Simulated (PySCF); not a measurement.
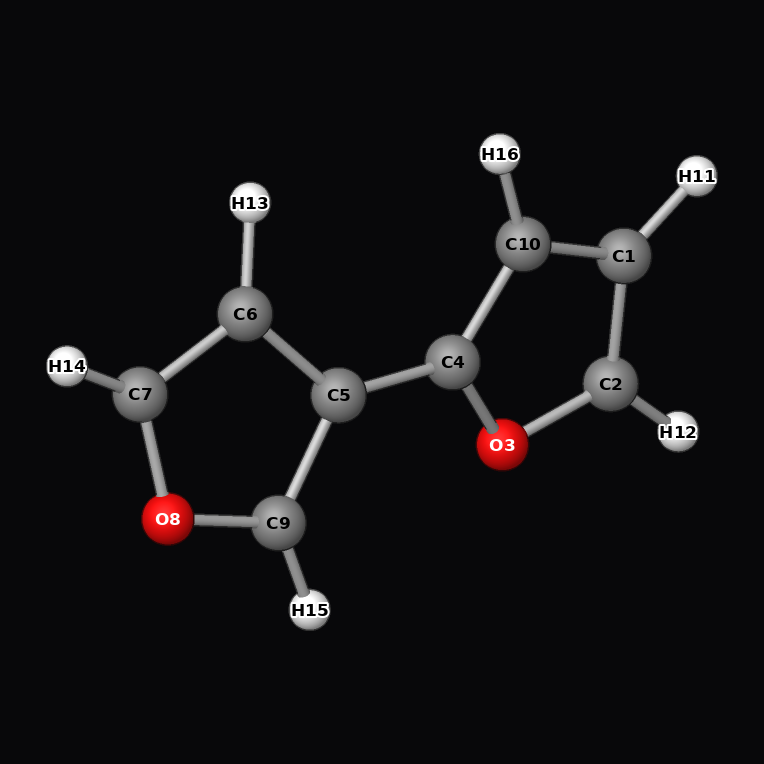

The questions are on isotropic NMR shieldings of the C atoms. Geometry: a frame of a GFN2-xTB molecular-dynamics simulation, not a minimum. Properties computed with GIAO PBE0/pcSseg-1 NMR shielding, non-relativistic, gas phase (PySCF 2.14.0).

Q: Which C atom is the most shielded (lowest chemical shift)?

A: C10 (72.8 ppm).

Q: Which C atom is the least shielded (highest chemical shift)?

A: C4 (35.1 ppm).

Q: How wide is the range of C shifts?

A: 37.7 ppm.

List the isotropic NMR shieldings of the C atoms.

```
atom  σ (ppm)
  C1     61.5
  C2     40.6
  C4     35.1
  C5     52.8
  C6     63.9
  C7     47.2
  C9     42.4
 C10     72.8
```

Cost: the PBE0/pcSseg-1 NMR shielding run behind this (16 atoms in its input) needed 24 s of wall time on one thread of Arm Neoverse V2, with a peak memory of 0.89 GiB. The host was shared with other jobs.
